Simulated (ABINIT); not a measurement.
Geometry relaxation of NiMoIrPdW (part 1 of 4)

System: NiMoIrPdW (P-3m1, 10 atoms in the cell).
Method: Kohn-Sham DFT of a periodic cell, PBE, unnamed-code PAW PBE generated set soft_1, frozen core (ABINIT 10.8.3).

The structure was built on a prototype by a generator; it need not be a known phase. The run did not end well.

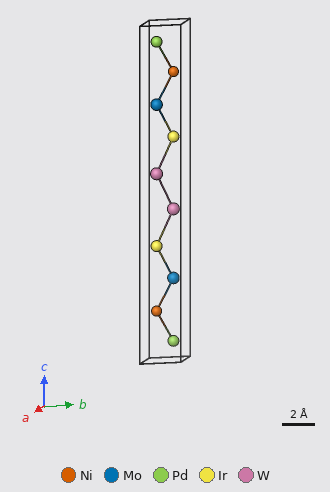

Fig. 1: The input geometry (ball-and-stick view of the cell of the calculation, seen slightly off an axis). An atom can appear more than once, as a periodic image. Near neighbours in the periodic cell (some may lie outside the picture): Ni has 3 Mo at 2.55 Å, 6 Ni at 2.77 Å and 3 Pd at 2.65 Å; Mo has 3 Ir at 2.76 Å, 6 Mo at 2.77 Å and 3 Ni at 2.55 Å; Pd has 3 Ni at 2.65 Å and 9 Pd at 2.77 to 2.84 Å; Ir has 6 Ir at 2.77 Å, 3 Mo at 2.76 Å and 3 W at 2.77 Å; W has 3 Ir at 2.77 Å and 9 W at 2.77 to 2.93 Å.

Input file:
```
# Pseudopotentials
pp_dirpath "./"
pseudos "Ni.GGA_PBE-dft_soft_1.xml, Mo.GGA_PBE-dft_soft_1.xml, Pd.GGA_PBE-dft_soft_1.xml, Ir.GGA_PBE-dft_soft_1.xml, W.GGA_PBE-dft_soft_1.xml"

# Structure
acell 2.77085 2.7708555397 22.01961 Angstrom
rprim
     1.0000000000     0.0000000000     0.0000000000
    -0.5000008049     0.8660249391     0.0000000000
     0.0000000000     0.0000000000     1.0000000000
ntypat 5
znucl 28 42 46 77 74
natom 10
typat 1 1 2 2 3 3 4 4 5 5
xred
     0.3333300000     0.6666700000     0.8508100000
     0.6666700000     0.3333300000     0.1491900000
     0.6666700000     0.3333300000     0.7605900000
     0.3333300000     0.6666700000     0.2394100000
     0.3333300000     0.6666700000     0.0532900000
     0.6666700000     0.3333300000     0.9467100000
     0.3333300000     0.6666700000     0.6582700000
     0.6666700000     0.3333300000     0.3417300000
     0.3333300000     0.6666700000     0.4441800000
     0.6666700000     0.3333300000     0.5558200000
chkprim 0
chksymtnons 0
tolsym 1.0e-6

# Plane-wave basis
ecut 15.4
pawecutdg 30.8
pawxcdev 0
pawovlp -1

# k points
kptopt 1
ngkpt 6 6 1
nshiftk 1
shiftk 0.0 0.0 0.0

# Exchange and correlation
ixc 11

# Bands and occupations
nband 99
occopt 3
tsmear 0.05 eV

# Spin
nsppol 2
spinat
     0.0000000000     0.0000000000     1.0000000000
     0.0000000000     0.0000000000     1.0000000000
     0.0000000000     0.0000000000     1.0000000000
     0.0000000000     0.0000000000     1.0000000000
     0.0000000000     0.0000000000     0.0000000000
     0.0000000000     0.0000000000     0.0000000000
     0.0000000000     0.0000000000     0.6000000000
     0.0000000000     0.0000000000     0.6000000000
     0.0000000000     0.0000000000     0.0000000000
     0.0000000000     0.0000000000     0.0000000000

# SCF cycle
nstep 100
tolvrs 1.0e-9

# Output
iomode 3
prtwf 0
prtden 0
prteig 0
prtebands 0
enunit 1

# Relaxation
ionmov 22
ntime 60
tolmxf 0.0005
optcell 2
dilatmx 1.08
ecutsm 0.5
strtarget 3*-3.398931e-04 3*0.0
```

Run on 4 threads of Arm Neoverse V2, 128 GiB of memory available, shared host.

Launched with:
```bash
mpirun --bind-to none -np 4 abinit run.abi > log 2>&1
```

What the program printed:
```
.Version 10.8.3 of ABINIT
 Symmetries : space group P-1 (#  2); Bravais aP (primitive triclinic)
================================================================================
 Values of the parameters that define the memory need of the present run
     intxc =       0    ionmov =      22      iscf =      17    lmnmax =      31
     lnmax =       9     mgfft =     160  mpssoang =       4    mqgrid =   11228
     natom =      10  nloc_mem =       2    nspden =       2   nspinor =       1
    nsppol =       2      nsym =       2    n1xccc =       1    ntypat =       5
    occopt =       3   xclevel =       2
       mpw =        3663          nfft =       64000          nkpt =          20
Pmy_natom=         3
 PAW method is used; the additional fine FFT grid is defined by:
   mgfftf=       240    nfftf =    216000
================================================================================
================================================================================

--------------------------------------------------------------------------------
------------- Echo of variables that govern the present computation ------------
--------------------------------------------------------------------------------
 -outvars: echo values of preprocessed input variables --------
            acell      5.2361476360E+00  5.2361581045E+00  4.1611032299E+01 Bohr
              amu      5.86900000E+01  9.59400000E+01  1.06420000E+02
                       1.92220000E+02  1.83850000E+02
          chkprim           0
      chksymtnons           0
          dilatmx      1.08000000E+00
             ecut      1.54000000E+01 Hartree
           ecutsm      5.00000000E-01 Hartree
           enunit           1
           ionmov          22
              ixc          11
         kptrlatt        6    0    0      0    6    0      0    0    1
          kptrlen      3.14168858E+01
            natom          10
            nband          99
            ngfft          20      20     160
          ngfftdg          30      30     240
             nkpt          20
           nspden           2
           nsppol           2
            nstep         100
             nsym           2
            ntime          60
           ntypat           5
           occopt           3
          optcell           2
        pawecutdg      3.08000000E+01 Hartree
          pawovlp     -1.0000000000E+00
         pawxcdev           0
           prtden           0
        prtebands           0
           prteig           0
            prtwf           0
            rprim      1.0000000000E+00  0.0000000000E+00  0.0000000000E+00
                      -5.0000080490E-01  8.6602493910E-01  0.0000000000E+00
                       0.0000000000E+00  0.0000000000E+00  1.0000000000E+00
          spgroup           2
           spinat      0.0000000000E+00  0.0000000000E+00  1.0000000000E+00
                       0.0000000000E+00  0.0000000000E+00  1.0000000000E+00
                       0.0000000000E+00  0.0000000000E+00  1.0000000000E+00
                       0.0000000000E+00  0.0000000000E+00  1.0000000000E+00
                       0.0000000000E+00  0.0000000000E+00  0.0000000000E+00
                       0.0000000000E+00  0.0000000000E+00  0.0000000000E+00
                       0.0000000000E+00  0.0000000000E+00  6.0000000000E-01
                       0.0000000000E+00  0.0000000000E+00  6.0000000000E-01
                       0.0000000000E+00  0.0000000000E+00  0.0000000000E+00
                       0.0000000000E+00  0.0000000000E+00  0.0000000000E+00
        strtarget     -3.39893100E-04 -3.39893100E-04 -3.39893100E-04
                       0.00000000E+00  0.00000000E+00  0.00000000E+00
           tolmxf      5.00000000E-04
           tolsym      1.00000000E-06
           tolvrs      1.00000000E-09
           tsmear      1.83746611E-03 Hartree
            typat      1  1  2  2  3  3  4  4  5  5
           useylm           1
           xangst     -1.7187674416E-05  1.5997613321E+00  1.8734504384E+01
                       1.3854371876E+00  7.9986866791E-01  3.2851056159E+00
                       1.3854371876E+00  7.9986866791E-01  1.6747895170E+01
                      -1.7187674416E-05  1.5997613321E+00  5.2717148301E+00
                      -1.7187674416E-05  1.5997613321E+00  1.1734250169E+00
                       1.3854371876E+00  7.9986866791E-01  2.0846184983E+01
                      -1.7187674416E-05  1.5997613321E+00  1.4494848675E+01
                       1.3854371876E+00  7.9986866791E-01  7.5247613253E+00
                      -1.7187674416E-05  1.5997613321E+00  9.7806703698E+00
                       1.3854371876E+00  7.9986866791E-01  1.2238939630E+01
            xcart     -3.2479997388E-05  3.0231107845E+00  3.5403082391E+01
                       2.6180968491E+00  1.5115327190E+00  6.2079499087E+00
                       2.6180968491E+00  1.5115327190E+00  3.1648935057E+01
                      -3.2479997388E-05  3.0231107845E+00  9.9620972428E+00
                      -3.2479997388E-05  3.0231107845E+00  2.2174519112E+00
                       2.6180968491E+00  1.5115327190E+00  3.9393580388E+01
                      -3.2479997388E-05  3.0231107845E+00  2.7391294232E+01
                       2.6180968491E+00  1.5115327190E+00  1.4219738068E+01
                      -3.2479997388E-05  3.0231107845E+00  1.8482788327E+01
                       2.6180968491E+00  1.5115327190E+00  2.3128243973E+01
             xred      3.3333000000E-01  6.6667000000E-01  8.5081000000E-01
                       6.6667000000E-01  3.3333000000E-01  1.4919000000E-01
                       6.6667000000E-01  3.3333000000E-01  7.6059000000E-01
                       3.3333000000E-01  6.6667000000E-01  2.3941000000E-01
                       3.3333000000E-01  6.6667000000E-01  5.3290000000E-02
                       6.6667000000E-01  3.3333000000E-01  9.4671000000E-01
                       3.3333000000E-01  6.6667000000E-01  6.5827000000E-01
                       6.6667000000E-01  3.3333000000E-01  3.4173000000E-01
                       3.3333000000E-01  6.6667000000E-01  4.4418000000E-01
                       6.6667000000E-01  3.3333000000E-01  5.5582000000E-01
            znucl       28.00000   42.00000   46.00000   77.00000   74.00000

================================================================================

 chkinp: Checking input parameters for consistency.

================================================================================
== DATASET  1 ==================================================================

--- !DatasetInfo
iteration_state: {dtset: 1, }
dimensions: {natom: 10, nkpt: 20, mband: 99, nsppol: 2, nspinor: 1, nspden: 2, mpw: 3663, }
cutoff_energies: {ecut:  15.4, pawecutdg:  30.8, }
electrons: {nelect:   1.62000000E+02, charge:   0.00000000E+00, occopt:   3.00000000E+00, tsmear:   1.83746611E-03, }
meta: {optdriver: 0, ionmov: 22, optcell: 2, iscf: 17, paral_kgb: 0, }
...

 Exchange-correlation functional for the present dataset will be:
  GGA: Perdew-Burke-Ernzerhof functional - ixc=11
  J.P.Perdew, K.Burke, M.Ernzerhof, PRL 77, 3865 (1996)

 Real(R)+Recip(G) space primitive vectors, cartesian coordinates (Bohr,Bohr^-1):
 R(1)=  5.2361476  0.0000000  0.0000000  G(1)=  0.1909801  0.1102626  0.0000000
 R(2)= -2.6180833  4.5346435  0.0000000  G(2)=  0.0000000  0.2205245  0.0000000
 R(3)=  0.0000000  0.0000000 41.6110323  G(3)=  0.0000000  0.0000000  0.0240321
 Unit cell volume ucvol=  9.8801497E+02 bohr^3
 Angles (23,13,12)=  9.00000000E+01  9.00000000E+01  1.20000053E+02 degrees

 Coarse grid specifications (used for wave-functions):

 getcut: wavevector=  0.0000  0.0000  0.0000  ngfft=  20  20 160
         ecut(hartree)=     17.963   => boxcut(ratio)=   2.00202

 Fine grid specifications (used for densities):

 getcut: wavevector=  0.0000  0.0000  0.0000  ngfft=  30  30 240
         ecut(hartree)=     35.925   => boxcut(ratio)=   2.12503

--- Pseudopotential description ------------------------------------------------
- pspini: atom type   1  psp file is ./Ni.GGA_PBE-dft_soft_1.xml
 Pseudopotential format is: paw10
 basis_size (lnmax)=  9 (lmn_size= 31), orbitals=   0   0   0   1   1   2   2   2   3
 Spheres core radius: rc_sph= 2.61160150
 Shapefunction is NUMERIC type: directly read from atomic data file
 Radius for shape functions =  2.61160150
 Compensation charge density is not taken into account in XC energy/potential

- pspini: atom type   2  psp file is ./Mo.GGA_PBE-dft_soft_1.xml
 Pseudopotential format is: paw10
 basis_size (lnmax)=  8 (lmn_size= 26), orbitals=   0   0   0   1   1   2   2   3
 Spheres core radius: rc_sph= 2.63805767
 Shapefunction is NUMERIC type: directly read from atomic data file
 Radius for shape functions =  2.63805767
 Compensation charge density is not taken into account in XC energy/potential

- pspini: atom type   3  psp file is ./Pd.GGA_PBE-dft_soft_1.xml
 Pseudopotential format is: paw10
 basis_size (lnmax)=  7 (lmn_size= 25), orbitals=   0   0   1   1   2   2   3
 Spheres core radius: rc_sph= 2.63805767
 Shapefunction is NUMERIC type: directly read from atomic data file
 Radius for shape functions =  2.63805767
 Compensation charge density is not taken into account in XC energy/potential

- pspini: atom type   4  psp file is ./Ir.GGA_PBE-dft_soft_1.xml
 Pseudopotential format is: paw10
 basis_size (lnmax)=  8 (lmn_size= 26), orbitals=   0   0   0   1   1   2   2   3
 Spheres core radius: rc_sph= 2.63805767
 Shapefunction is NUMERIC type: directly read from atomic data file
 Radius for shape functions =  2.63805767
 Compensation charge density is not taken into account in XC energy/potential

- pspini: atom type   5  psp file is ./W.GGA_PBE-dft_soft_1.xml
 Pseudopotential format is: paw10
 basis_size (lnmax)=  8 (lmn_size= 26), orbitals=   0   0   0   1   1   2   2   3
 Spheres core radius: rc_sph= 2.63805767
 Shapefunction is NUMERIC type: directly read from atomic data file
 Radius for shape functions =  2.63805767
 Compensation charge density is not taken into account in XC energy/potential

   6.10051558E+04                                ecore*ucvol(ha*bohr**3)
--------------------------------------------------------------------------------

================================================================================

=== [ionmov=22] Limited-memory Broyden-Fletcher-Goldfarb-Shanno method
================================================================================

--- Iteration: ( 1/60) Internal Cycle: (1/1)
--------------------------------------------------------------------------------

---SELF-CONSISTENT-FIELD CONVERGENCE--------------------------------------------

--- !BeginCycle
iteration_state: {dtset: 1, itime: 1, icycle: 1, }
solver: {iscf: 17, nstep: 100, nline: 4, wfoptalg: 10, }
tolerances: {tolvrs: 1.00E-09, }
...

     iter   Etot(hartree)      deltaE(h)  residm     nres2   difmagsph maxmagsph
 ETOT  1  -1081.6886021989    -1.082E+03 5.945E+00 7.655E+02 2.120E-01 2.120E-01
 ETOT  2  -1094.9739294318    -1.329E+01 7.806E-01 7.266E+03 8.509E-02 2.120E-01
 ETOT  3  -1089.4568824832     5.517E+00 4.936E-01 1.217E+03 1.151E-01 1.485E-01
 ETOT  4  -1088.3552958260     1.102E+00 1.575E-01 1.961E+02 4.041E-02 1.460E-01
 ETOT  5  -1087.7950641215     5.602E-01 4.594E-01 7.406E+02 1.132E-01 1.661E-01
 ETOT  6  -1087.5431757937     2.519E-01 3.901E-01 9.399E+01 1.018E-01 1.213E-01
 ETOT  7  -1087.5450444152    -1.869E-03 1.096E-01 6.454E+00 7.268E-02 1.034E-01
 ETOT  8  -1087.5511355519    -6.091E-03 2.439E-01 6.887E+00 2.655E-02 1.020E-01
 ETOT  9  -1087.5443069674     6.829E-03 2.397E-02 6.264E+00 2.388E-02 1.068E-01
 ETOT 10  -1087.5427285015     1.578E-03 4.322E-02 8.812E-01 8.344E-03 1.050E-01
[... 65 further cycles ...]
 ETOT 76  -1087.5486661597    -1.028E-08 2.516E-05 1.273E-07 6.015E-05 4.810E-05
 ETOT 77  -1087.5486661602    -4.816E-10 5.948E-05 1.108E-07 7.253E-06 4.085E-05
 ETOT 78  -1087.5486661620    -1.760E-09 1.710E-05 2.896E-08 2.023E-05 2.370E-05
 ETOT 79  -1087.5486661624    -4.538E-10 4.039E-05 1.136E-08 1.153E-05 1.217E-05
 ETOT 80  -1087.5486661624     4.366E-11 1.161E-05 1.245E-08 2.903E-06 1.507E-05
 ETOT 81  -1087.5486661626    -1.876E-10 2.739E-05 3.307E-09 7.406E-06 7.665E-06
 ETOT 82  -1087.5486661626    -6.821E-13 7.873E-06 3.589E-09 1.996E-06 9.488E-06
 ETOT 83  -1087.5486661626    -4.115E-11 1.856E-05 1.769E-09 2.749E-06 6.738E-06
 ETOT 84  -1087.5486661626    -5.002E-12 5.334E-06 1.797E-09 3.220E-07 7.043E-06
 ETOT 85  -1087.5486661626    -1.273E-11 1.257E-05 9.087E-10 2.199E-06 4.844E-06

 At SCF step   85       nres2   =  9.09E-10 < tolvrs=  1.00E-09 =>converged.

 Cartesian components of stress tensor (hartree/bohr^3)
  sigma(1 1)= -1.72824735E-05  sigma(3 2)=  3.56756842E-09
  sigma(2 2)= -1.72950123E-05  sigma(3 1)= -7.20094756E-09
  sigma(3 3)=  2.97589262E-05  sigma(2 1)= -2.43117256E-08
```

Timing: the PBE cell relaxation behind this (10 atoms in its input) was stopped at its time limit after 83 min of wall time on 4 MPI ranks of Arm Neoverse V2. The machine was shared, so the time is rough.
